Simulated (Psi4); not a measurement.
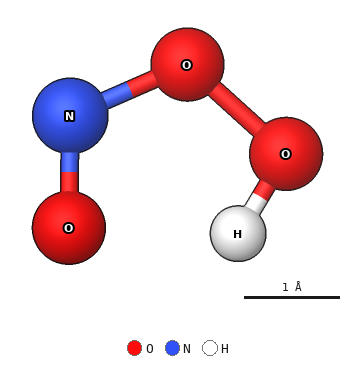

**Figure 1.** The input geometry (ball-and-stick view, seen on its broad side). Bond lengths as drawn: H–O 0.98 Å, N–O 1.18 to 1.35 Å and O–O 1.40 Å.

NHO$_{3}$ (charge −1): single-point calculation

- system: NHO$_{3}$ (peroxynitrous acid), charge −1, multiplicity 2
- method: PBE/def2-TZVPD, UKS (Psi4 1.11)

The run did not end well. The geometry is that of the parent species in another charge or spin state. The geometry comes from this level: PBE0-D4/def2-TZVP.

## The program's output
```
Psi4 1.11 release

   => Loading Basis Set <=

    Name: DEF2-TZVPD
    Role: ORBITAL
    Keyword: BASIS

         ---------------------------------------------------------
                                   SCF
                              UKS Reference
                        1 Threads,   1525 MiB Core
         ---------------------------------------------------------

  ==> Geometry <==

    Molecular point group: c1
    Full point group: C1

    Geometry (in Angstrom), charge = -1, multiplicity = 2:

       Center              X                  Y                   Z               Mass
    ------------   -----------------  -----------------  -----------------  -----------------
         O            0.347146768583    -0.772336896568     0.981430777686    15.994914619570
         N           -0.660973231417    -0.565326896568     0.403160777686    14.003074004430
         O           -0.564293231417     0.351503103432    -0.586629222314    15.994914619570
         O            0.719396768583     0.889853103432    -0.745179222314    15.994914619570
         H            1.212716768583     0.411173103432    -0.040909222314     1.007825032230

  Running in c1 symmetry.

  Rotational constants: A =      0.74071  B =      0.27618  C =      0.20117 [cm^-1]
  Rotational constants: A =  22206.02937  B =   8279.65301  C =   6030.96941 [MHz]
  Nuclear repulsion =  124.505206358298807

  Charge       = -1
  Multiplicity = 2
  Electrons    = 33
  Nalpha       = 17
  Nbeta        = 16

  ==> Algorithm <==

  SCF Algorithm Type is DF.
  DIIS enabled.
  MOM disabled.
  Fractional occupation disabled.
  Guess Type is SAD.
  Energy threshold   = 1.00e-06
  Density threshold  = 1.00e-06
  Integral threshold = 1.00e-12

  ==> Primary Basis <==

  Basis Set: DEF2-TZVPD
    Blend: DEF2-TZVPD
    Number of shells: 60
    Number of basis functions: 166
    Number of Cartesian functions: 190
    Spherical Harmonics?: true
    Max angular momentum: 3

  ==> DFT Potential <==

   => LibXC <=

    Version 7.1.2

   => Composite Functional: PBE <=

    PBE GGA Exchange-Correlation Functional

    Deriv               =              1
    GGA                 =           TRUE
    Meta                =          FALSE

    Exchange Hybrid     =          FALSE
    MP2 Hybrid          =          FALSE

   => Exchange Functionals <=

    1.0000     XC_GGA_X_PBE

   => Correlation Functionals <=

    1.0000     XC_GGA_C_PBE

   => LibXC Density Thresholds  <==

    XC_GGA_C_PBE:  1.00E-12
    XC_GGA_X_PBE:  1.00E-15

   => Molecular Quadrature <=

    Radial Scheme          =       TREUTLER
    Pruning Scheme         =           NONE
    Nuclear Scheme         =       TREUTLER

    Blocking Scheme        =         OCTREE
    BS radius alpha        =              1
    Pruning alpha          =              1
    Radial Points          =             99
    Spherical Points       =            590
    Total Points           =         283608
    Total Blocks           =           2107
    Max Points             =            256
    Max Functions          =            162
    Weights Tolerance      =       1.00E-15

   => Loading Basis Set <=

    Name: CC-PVDZ-JKFIT
    Role: JKFIT
    Keyword: DF_BASIS_SCF

  ==> Integral Setup <==

  DFHelper Memory: AOs need 0.067 GiB; user supplied 0.067 GiB.
  SCF_SUBTYPE=INCORE selected. In-core MEM_DF algorithm will be used.
  Using in-core AOs.

  ==> MemDFJK: Density-Fitted J/K Matrices <==

    J tasked:                   Yes
    K tasked:                    No
    wK tasked:                   No
    Memory [MiB]:                68
    Algorithm:                 Core
    Schwarz Cutoff:           1E-12
    Mask sparsity (%):       0.4282
    Fitting Condition:        1E-10

   => Auxiliary Basis Set <=

  Basis Set: CC-PVDZ-JKFIT
    Blend: CC-PVDZ-JKFIT
    Number of shells: 105
    Number of basis functions: 303
    Number of Cartesian functions: 349
    Spherical Harmonics?: true
    Max angular momentum: 3

  Cached 50.0% of DFT collocation blocks in 0.588 [GiB].

  Minimum eigenvalue in the overlap matrix is 1.6590233816E-04.
  Reciprocal condition number of the overlap matrix is 1.7116359960E-05.
    Using symmetric orthogonalization.

  ==> Pre-Iterations <==

  SCF Guess: Superposition of Atomic Densities via on-the-fly atomic UHF (no occupation information).

   -------------------------
    Irrep   Nso     Nmo
   -------------------------
     A        166     166
   -------------------------
    Total     166     166
   -------------------------

  ==> Iterations <==

                           Total Energy        Delta E     RMS |[F,P]|

   @DF-UKS iter SAD:  -280.44526483039709   -2.80445e+02   0.00000e+00
   @DF-UKS iter   1:  -280.38433790760666    6.09269e-02   5.28263e-03 DIIS/ADIIS
   @DF-UKS iter   2:  -277.23989511899026    3.14444e+00   1.41184e-02 DIIS/ADIIS
   @DF-UKS iter   3:  -280.58183437518062   -3.34194e+00   3.04673e-03 DIIS/ADIIS
   @DF-UKS iter   4:  -280.40528547358718    1.76549e-01   4.74089e-03 DIIS/ADIIS
   @DF-UKS iter   5:  -280.67060407585308   -2.65319e-01   1.46364e-03 DIIS/ADIIS
   @DF-UKS iter   6:  -280.62154133391863    4.90627e-02   2.00079e-03 DIIS/ADIIS
   @DF-UKS iter   7:  -280.68027878714128   -5.87375e-02   1.09124e-03 DIIS/ADIIS
   @DF-UKS iter   8:  -280.68870560961807   -8.42682e-03   6.89334e-04 DIIS/ADIIS
   @DF-UKS iter   9:  -280.69307211979435   -4.36651e-03   4.38850e-04 DIIS/ADIIS
[... 29 lines of further cycles ...]
   @DF-UKS iter  39:  -280.60546370467563    6.17343e-04   2.19405e-03 DIIS/ADIIS
   @DF-UKS iter  40:  -280.60374985216583    1.71385e-03   2.21691e-03 DIIS/ADIIS
   @DF-UKS iter  41:  -280.60164846876660    2.10138e-03   2.24532e-03 DIIS/ADIIS
   @DF-UKS iter  42:  -280.62785698405344   -2.62085e-02   1.86220e-03 DIIS/ADIIS
   @DF-UKS iter  43:  -280.62815466353607   -2.97679e-04   1.84904e-03 DIIS/ADIIS
   @DF-UKS iter  44:  -280.62427036676308    3.88430e-03   1.91022e-03 DIIS/ADIIS
   @DF-UKS iter  45:  -280.62588259687720   -1.61223e-03   1.88515e-03 DIIS/ADIIS
   @DF-UKS iter  46:  -280.69245152600229   -6.65689e-02   4.76601e-04 DIIS/ADIIS
   @DF-UKS iter  47:  -280.69085574280405    1.59578e-03   5.71844e-04 DIIS/ADIIS
   @DF-UKS iter  48:  -280.60466187775620    8.61939e-02   2.20314e-03 DIIS/ADIIS
```

The run was set up as follows.

## The input (calc.dat)
```
memory 1600 mb

molecule {
  -1 2
  O      0.136350    -0.835310     0.979060
  N     -0.871770    -0.628300     0.400790
  O     -0.775090     0.288530    -0.589000
  O      0.508600     0.826880    -0.747550
  H      1.001920     0.348200    -0.043280
  symmetry c1
}

set globals {
  basis                def2-TZVPD
  reference            uks
  puream               true
  scf_type             df
  dft_radial_points    99
  dft_spherical_points 590
  df_basis_scf         cc-pvdz-jkfit
  maxiter              100
}

E = energy("pbe")
print_variables()
```

Launch command:
```bash
psi4 -i calc.dat -o calc.out -n 1
```

## Outcome

| quantity | value |
| --- | --- |
| outcome | stopped at the time limit |
| hardware | 1 thread of Intel Xeon @ 2.70GHz, 189 GiB of memory available, shared host |
| wall time | 2.7 min |
| peak memory | 0.89 GiB |

## Diagnosis

The run was cut off by its time limit, so the output is incomplete.
